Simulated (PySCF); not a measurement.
# Run report: HBr, geometry relaxation

HBr, SMILES Br, computed with HF/6-311G**, RHF (PySCF 2.14.0).

The geometry comes from this level: GFN2-xTB symmetrised. Figures and captions count atoms from 1; the log counts them from 0 in places.

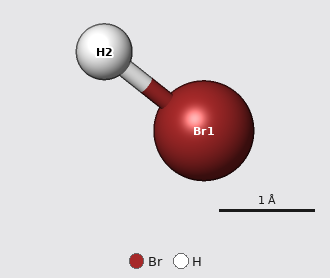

Fig. 1: The input geometry (ball-and-stick view, seen at an oblique angle; atoms are numbered from 1 in the order of the input). Bond lengths as drawn: Br–H 1.40 Å.

### The input (run.py)
```python
# Br
from pyscf import gto, symm
from pyscf.hessian import thermo
from pyscf.geomopt.geometric_solver import kernel as optimise

mol = gto.M(
    atom='geometry.xyz',
    verbose=3,
    max_memory=1860,
    basis='6-311g**',
)

hf = mol.RHF()
hf.conv_tol = 1e-10
converged, mol_eq = optimise(hf, maxsteps=60, convergence_set='GAU_TIGHT')
print('converged:', converged)
print(mol_eq.tostring())

hf.reset(mol_eq)
mol = mol_eq
hf.kernel()
if not hf.converged:
    hf = hf.newton().run(hf.mo_coeff, hf.mo_occ)
e_tot = hf.e_tot
print('Final energy', e_tot)
hess = hf.Hessian().kernel()
modes = thermo.harmonic_analysis(mol, hess)
thermo.dump_normal_mode(mol, modes)
symm.geom.TOLERANCE = 1e-3  # for the symmetry number
th = thermo.thermo(hf, modes['freq_au'], 298.15, 101325)
thermo.dump_thermo(mol, th)
```

### File geometry.xyz
```
2
BrH
Br     0.000000     0.000000    -0.700439
H      0.000000     0.000000     0.700439
```

Hardware: 1 thread of Arm Neoverse V2, 24 GiB of memory available, shared host.

Command:
```bash
OMP_NUM_THREADS=1 python run.py
```

### The program's output
```
#|     Arguments passed to driver run_optimizer():      |#
convergence_set           GAU_TIGHT
customengine              <pyscf.geomopt.geometric_solver.PySCFEngine object>
maxiter                   60
----------------------------------------------------------
Custom engine selected.
Bonds will be generated from interatomic distances less than 1.20 times sum of covalent radii
6 internal coordinates being used (instead of 6 Cartesians)
Internal coordinate system (atoms numbered from 1):
Distance 1-2
Translation-X 1-2
Translation-Y 1-2
Translation-Z 1-2
Rotation-A 1-2
Rotation-B 1-2
Rotation-C 1-2
<class 'geometric.internal.Distance'> : 1
<class 'geometric.internal.TranslationX'> : 1
<class 'geometric.internal.TranslationY'> : 1
<class 'geometric.internal.TranslationZ'> : 1
<class 'geometric.internal.RotationA'> : 1
<class 'geometric.internal.RotationB'> : 1
<class 'geometric.internal.RotationC'> : 1
> ===== Optimization Info: ====
> Job type: Energy minimization
> Maximum number of optimization cycles: 60
> Initial / maximum trust radius (Angstrom): 0.100 / 0.300
> Convergence Criteria:
> Will converge when all 5 criteria are reached:
>  |Delta-E| < 1.00e-06
>  RMS-Grad  < 1.00e-05
>  Max-Grad  < 1.50e-05
>  RMS-Disp  < 4.00e-05
>  Max-Disp  < 6.00e-05
> === End Optimization Info ===

Geometry optimization cycle 1
Cartesian coordinates (Angstrom)
 Atom        New coordinates             dX        dY        dZ
  Br   0.000000   0.000000  -0.700439    0.000000  0.000000  0.000000
   H   0.000000   0.000000   0.700439    0.000000  0.000000  0.000000

WARN: Mole.unit (angstrom) is changed to Bohr

converged SCF energy = -2572.9554808193
--------------- RHF_Scanner gradients ---------------
         x                y                z
0 Br    -0.0000000000     0.0000000000     0.0041512952
1 H     0.0000000000    -0.0000000000    -0.0041512952
----------------------------------------------
cycle 1: E = -2572.95548082  dE = -2572.96  norm(grad) = 0.00587082
Step    0 : Gradient = 4.151e-03/4.151e-03 (rms/max) Energy = -2572.9554808193
Hessian Eigenvalues: 5.00000e-02 5.00000e-02 5.00000e-02 ... 5.00000e-02 5.00000e-02 2.20940e-01

Geometry optimization cycle 2
Cartesian coordinates (Angstrom)
 Atom        New coordinates             dX        dY        dZ
  Br   0.000000  -0.000000  -0.705410    0.000000 -0.000000 -0.004971
   H  -0.000000   0.000000   0.705410   -0.000000  0.000000  0.004971
converged SCF energy = -2572.95550569277
--------------- RHF_Scanner gradients ---------------
         x                y                z
0 Br     0.0000000000     0.0000000000    -0.0014581294
1 H    -0.0000000000    -0.0000000000     0.0014581294
----------------------------------------------
cycle 2: E = -2572.95550569  dE = -2.48735e-05  norm(grad) = 0.00206211
Step    1 : Displace = 4.971e-03/4.971e-03 (rms/max) Trust = 1.000e-01 (=) Grad = 1.458e-03/1.458e-03 (rms/max) E (change) = -2572.9555056928 (-2.487e-05) Quality = 0.638
Hessian Eigenvalues: 5.00000e-02 5.00000e-02 5.00000e-02 ... 5.00000e-02 5.00000e-02 2.98545e-01

Geometry optimization cycle 3
Cartesian coordinates (Angstrom)
 Atom        New coordinates             dX        dY        dZ
  Br  -0.000000  -0.000000  -0.704118   -0.000000 -0.000000  0.001292
   H   0.000000   0.000000   0.704118    0.000000  0.000000 -0.001292
converged SCF energy = -2572.95550932483
--------------- RHF_Scanner gradients ---------------
         x                y                z
0 Br     0.0000000000     0.0000000000    -0.0000261023
1 H    -0.0000000000    -0.0000000000     0.0000261023
----------------------------------------------
cycle 3: E = -2572.95550932  dE = -3.63205e-06  norm(grad) = 3.69142e-05
Step    2 : Displace = 1.292e-03/1.292e-03 (rms/max) Trust = 1.000e-01 (=) Grad = 2.610e-05/2.610e-05 (rms/max) E (change) = -2572.9555093248 (-3.632e-06) Quality = 1.020
Hessian Eigenvalues: 5.00000e-02 5.00000e-02 5.00000e-02 ... 5.00000e-02 5.00000e-02 2.93200e-01

Geometry optimization cycle 4
Cartesian coordinates (Angstrom)
 Atom        New coordinates             dX        dY        dZ
  Br  -0.000000  -0.000000  -0.704095   -0.000000 -0.000000  0.000024
   H   0.000000   0.000000   0.704095    0.000000  0.000000 -0.000024
converged SCF energy = -2572.95550932599
--------------- RHF_Scanner gradients ---------------
         x                y                z
0 Br    -0.0000000000    -0.0000000000    -0.0000000999
1 H     0.0000000000     0.0000000000     0.0000000999
----------------------------------------------
cycle 4: E = -2572.95550933  dE = -1.16142e-09  norm(grad) = 1.41276e-07
```

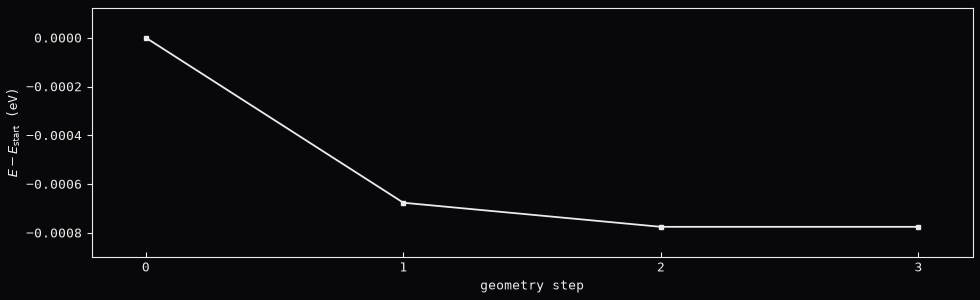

Fig. 2: Progress of the relaxation, step by step (steps are counted from 0). The atoms keep their places after the best rigid fit (all moves are under 0.005 Å). Among the contacts that change: Br1–H2 1.401 → 1.408 Å. The energy falls by 0.001 eV in 3 geometry steps. The largest force component goes from 0.21 to under 0.0001 eV/Å. (Atoms are counted from 1 in the order of the input.)

```
Step    3 : Displace = 2.356e-05/2.356e-05 (rms/max) Trust = 1.414e-01 (+) Grad = 9.990e-08/9.990e-08 (rms/max) E (change) = -2572.9555093260 (-1.161e-09) Quality = 1.000
Hessian Eigenvalues: 5.00000e-02 5.00000e-02 5.00000e-02 ... 5.00000e-02 5.00000e-02 2.93200e-01
Converged! =D

converged: True
Br         -0.00000000       -0.00000000       -0.70409458
H           0.00000000        0.00000000        0.70409458
converged SCF energy = -2572.95550932599
Final energy -2572.9555093259883
Mode                                 0
Irrep
Freq [cm^-1]                     2798.8846
Reduced mass [au]                   1.0206
Force const [Dyne/A]                4.7104
Char temp [K]                    4026.9718
Normal mode                   x     y     z
       0  Br                -0.00 -0.00 -0.01
       1   H                 0.00  0.00  0.99
temperature 298.1500 [K]
pressure 101325.00 [Pa]
Rotational constants [GHz] inf 256.02307 256.02307
Symmetry number 1
Zero-point energy (ZPE) 0.00638 [Eh]   16741.048 [J/mol]
                           tot       elec      trans        rot        vib
Entropy [J/mol/K]       198.368      0.000    163.538     34.830      0.000
Cv [J/mol/K]             20.788      0.000     12.472      8.314      0.002
Cp [J/mol/K]             29.103      0.000     20.786      8.314      0.002
Internal energy [J/mol]                      3718.434   2478.956  16741.093
Internal energy [Eh]   -2572.94677  -2572.95551
Enthalpy [J/mol]                             6197.391   2478.956  16741.093
Enthalpy [Eh]          -2572.94583
Gibbs free energy [J/mol]                  -42561.605  -7905.493  16741.044
Gibbs free energy [Eh] -2572.96835
```

### Trajectory as extended XYZ (Å, eV, eV/Å), 4 frames, from step=0 to step=3
```
2
Properties=species:S:1:pos:R:3:forces:R:3 step=0 energy=-70013.68538
Br    0.0000    0.0000   -0.7004    0.0000   0.0000  -0.2135
H     0.0000    0.0000    0.7004    0.0000   0.0000   0.2135
2
Properties=species:S:1:pos:R:3:forces:R:3 step=1 energy=-70013.68606
Br    0.0000    0.0000   -0.7054    0.0000   0.0000   0.0750
H     0.0000    0.0000    0.7054    0.0000   0.0000  -0.0750
2
Properties=species:S:1:pos:R:3:forces:R:3 step=2 energy=-70013.68616
Br    0.0000    0.0000   -0.7041    0.0000   0.0000   0.0013
H     0.0000    0.0000    0.7041    0.0000   0.0000  -0.0013
2
Properties=species:S:1:pos:R:3:forces:R:3 step=3 energy=-70013.68616
Br    0.0000    0.0000   -0.7041    0.0000   0.0000   0.0000
H     0.0000    0.0000    0.7041    0.0000   0.0000   0.0000
```

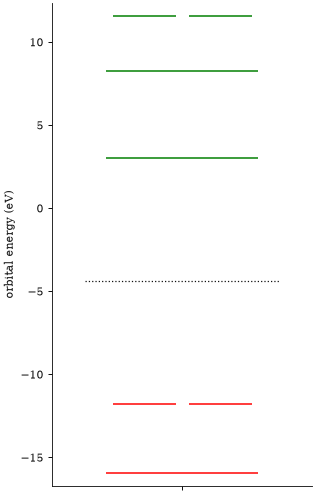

Fig. 3: Orbital energies near the frontier; the dotted line parts filled from empty levels, and levels within 0.02 eV of each other stand side by side. Highest filled −11.80 eV, lowest empty 3.02 eV, 14.82 eV apart.

### Summary

| quantity | value |
| --- | --- |
| outcome | converged |
| total energy | −2572.955509 hartree |
| basis functions | 50 |
| HOMO | −11.80 eV |
| LUMO | 3.02 eV |
| zero-point energy | 0.006376 hartree |
| dipole moment | 1.15 D |
| wavenumbers, lowest and highest | 2799 cm⁻¹ |
| wall time | 8.1 s |
| peak memory | 0.14 GiB |
